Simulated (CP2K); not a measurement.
# C2H7NSi2 (SMILES C#C[SiH2][SiH2]N) at MNDOD

What is the energy change on altering one bond length of C2H7NSi2 at MNDOD? 

Program for the calculation: CP2K 2026.2.

1 further run of the same task is left out (it didn't finish).

### Step 1. The system as given

C2H7NSi2: 12 atoms, total charge 0, spin state singlet. As SMILES, `C#C[SiH2][SiH2]N`. The shape is that of a GFN2-xTB optimisation. This is one conformer, not always the lowest.

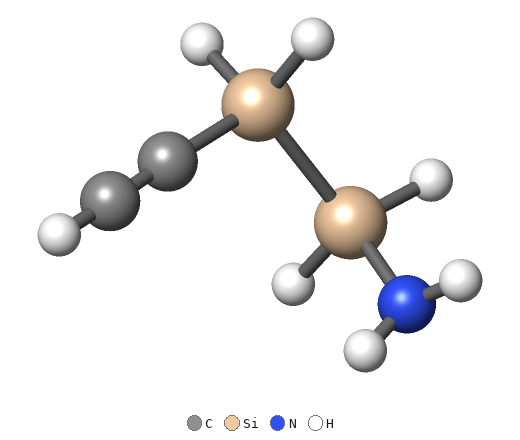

The structure, seen from a chosen angle (carbon grey, silicon light orange, nitrogen blue, hydrogen white).

### Step 2. A single-point energy at MNDOD

job.inp reads:

```
&GLOBAL
   PROJECT job
   RUN_TYPE ENERGY
   PRINT_LEVEL MEDIUM
&END GLOBAL
&FORCE_EVAL
   METHOD Quickstep
   &DFT
      CHARGE 0
      MULTIPLICITY 1
      &QS
         METHOD MNDOD
         EPS_DEFAULT 1.0E-10
         &SE
            &COULOMB
               CUTOFF [angstrom] 50
               RC_RANGE [angstrom] 0
            &END COULOMB
            &EXCHANGE
               CUTOFF [angstrom] 50
               RC_RANGE [angstrom] 0
            &END EXCHANGE
         &END SE
      &END QS
      &POISSON
         PERIODIC NONE
         POISSON_SOLVER ANALYTIC
      &END POISSON
      &SCF
         SCF_GUESS ATOMIC
         EPS_SCF 1.0E-07
         MAX_SCF 150
         &DIAGONALIZATION
            ALGORITHM STANDARD
         &END DIAGONALIZATION
         &MIXING
            METHOD DIRECT_P_MIXING
            ALPHA 0.4
         &END MIXING
      &END SCF
      ! extra output
      &PRINT
         &MOMENTS
            PERIODIC F
            REFERENCE COM
            MAX_MOMENT 1
         &END MOMENTS
         &MO ON
            ENERGIES T
            OCCUPATION_NUMBERS T
            NDIGITS 6
            &EACH
               QS_SCF 0
            &END EACH
            ADD_LAST NUMERIC
         &END MO
         &HIRSHFELD OFF
         &END HIRSHFELD
      &END PRINT
   &END DFT
   &SUBSYS
      &CELL
         ABC [angstrom] 15.2 14.1 15.2
         PERIODIC NONE
      &END CELL
      &COORD
         C      5.946095     7.280505     9.806315
         C      7.004895     6.938165     9.349805
         Si     8.630835     6.462295     8.595025
         Si     8.992685     7.657365     6.641565
         N      7.741495     7.561015     5.451285
         H      5.021605     7.570305    10.218395
         H      9.633425     6.694865     9.646125
         H      8.532435     5.001805     8.411605
         H      9.120645     9.098195     6.884745
         H     10.178395     7.169645     5.925425
         H      7.588975     6.683005     4.981605
         H      6.851255     7.983135     5.660175
      &END COORD
   &END SUBSYS
&END FORCE_EVAL
```

Command:

```
$ OMP_NUM_THREADS=1 cp2k.psmp -i job.inp -o job.out
```

Output:

```text
CP2K| version string:                                       CP2K version 2026.2
[...]
 GLOBAL| Method name                                                        CP2K
[...]
 GLOBAL| Run type                                                         ENERGY
[...]
                             - Atoms:                                         12
[...]
                             - Spherical basis functions:                     37
[...]
 Number of electrons:                                                         28
[...]
     1 P_Mix/Diag. 0.40E+00    0.0     0.85865584       -18.9177663500 -1.89E+01
[...]
    21 DIIS/Diag.  0.41E-07    0.0     0.00000005       -26.9451661135 -3.55E-14
  *** SCF run converged in    21 steps ***
  Core-core repulsion energy [eV]:                           1702.29659526070282
  Core Hamiltonian energy [eV]:                             -1128.56039208710968
  Two-electron integral energy [eV]:                        -2613.90292273103523
  Electronic energy [eV]:                                   -2435.51185345262684
  Total energy [eV]:                                         -733.21525819192448
  Atomic reference energy [eV]:                               735.47209159621627
  Heat of formation [kcal/mol]:                                52.04381879172082
[...]
 SE_DIPOLE| Moment [Debye]          2.42478003       0.21684767       0.23683248
 SE_DIPOLE| Derivative [a.u.]       0.00000000       0.00000000       0.00000000
 ENERGY| Total FORCE_EVAL ( QS ) energy [hartree]            -26.945166113456004
[...]
```

Run time: 0.86 s. Hardware: 1 thread of Intel Xeon Platinum 8488C (Sapphire Rapids), shared host; peak memory 0.19 GiB.

### Step 3. The distorted shape

job.inp reads:

```
&force_eval
  method Quickstep
  &dft
    &qs
      method MNDOD
      eps_default 1.0E-10
      &se
        &coulomb
          cutoff [angstrom] 50
          rc_range [angstrom] 0
        &end coulomb
        &exchange
          cutoff [angstrom] 50
          rc_range [angstrom] 0
        &end exchange
      &end se
    &end qs
    &poisson
      periodic NONE
      poisson_solver ANALYTIC
    &end poisson
    &scf
      scf_guess ATOMIC
      eps_scf 1.0E-07
      max_scf 150
      &diagonalization
        algorithm STANDARD
      &end diagonalization
      &mixing
        method DIRECT_P_MIXING
        alpha 0.4
      &end mixing
    &end scf
    &print
      &moments
        periodic F
        reference COM
        max_moment 1
      &end moments
      &mo ON
        energies T
        occupation_numbers T
        ndigits 6
        &each
          qs_scf 0
        &end each
        add_last NUMERIC
      &end mo
      &hirshfeld OFF
      &end hirshfeld
    &end print
  &end dft
  &subsys
    &cell
      abc 15.2 14.1 15.3
      periodic NONE
    &end cell
    &coord
      C      5.917814     7.280505     9.827132
      C      6.976614     6.938165     9.370622
      Si     8.602554     6.462295     8.615842
      Si     8.964404     7.657365     6.662382
      N      7.713214     7.561015     5.472102
      H      4.993324     7.570305    10.239212
      H     10.206676     6.834402    10.297578
      H      8.504154     5.001805     8.432422
      H      9.092364     9.098195     6.905562
      H     10.150114     7.169645     5.946242
      H      7.560694     6.683005     5.002422
      H      6.822974     7.983135     5.680992
    &end coord
  &end subsys
&end force_eval

&global
  project job
  run_type ENERGY
  print_level MEDIUM
&end global
```

Command:

```
$ OMP_NUM_THREADS=1 cp2k.psmp -i job.inp -o job.out
```

Output:

```text
CP2K| version string:                                       CP2K version 2026.2
[...]
 GLOBAL| Method name                                                        CP2K
[...]
 GLOBAL| Run type                                                         ENERGY
[...]
                             - Atoms:                                         12
[...]
                             - Spherical basis functions:                     37
[...]
 Number of electrons:                                                         28
[...]
     1 P_Mix/Diag. 0.40E+00    0.0     0.85763681       -19.0266492417 -1.90E+01
[...]
    24 DIIS/Diag.  0.79E-07    0.0     0.00000003       -26.8242874442 -1.14E-13
  *** SCF run converged in    24 steps ***
  Core-core repulsion energy [eV]:                           1677.52095468054790
  Core Hamiltonian energy [eV]:                             -1125.01410270171959
  Two-electron integral energy [eV]:                        -2564.86566860294261
  Electronic energy [eV]:                                   -2407.44693700319067
  Total energy [eV]:                                         -729.92598232264288
  Atomic reference energy [eV]:                               735.47209159621627
  Heat of formation [kcal/mol]:                               127.89632831737981
[...]
 SE_DIPOLE| Moment [Debye]          3.36852923       0.32217840       1.16270185
 SE_DIPOLE| Derivative [a.u.]       0.00000000       0.00000000       0.00000000
 ENERGY| Total FORCE_EVAL ( QS ) energy [hartree]            -26.824287444196813
[...]
```

It took 0.86 s on 1 thread of Intel Xeon Platinum 8488C (Sapphire Rapids), shared host; peak memory 0.19 GiB.

### Step 4. What came out

At MNDOD:

```
                                                          quantity           value
                                         first shape: total energy    -26.94517 Eh
                                        first shape: dipole moment          2.45 D
                                          first shape: HOMO energy       -10.54 eV
                                    first shape: heat of formation   52.0 kcal/mol
                                     distorted shape: total energy    -26.82429 Eh
                                    distorted shape: dipole moment          3.58 D
                                      distorted shape: HOMO energy        -9.21 eV
                                distorted shape: heat of formation  127.9 kcal/mol
energy change with the Si3–H7 bond stretched from 1.471 to 2.354 Å        3.289 eV
```

In words: One bond (distorted shape) is far stretched, which a spin-restricted single reference describes badly. With the Si3–H7 bond stretched from 1.471 to 2.354 Å the energy rises by 3.29 eV (76 kcal/mol). The first shape isn't relaxed at this level, so the change isn't measured from a minimum. A restricted reference can't describe the breaking bond well at this length.
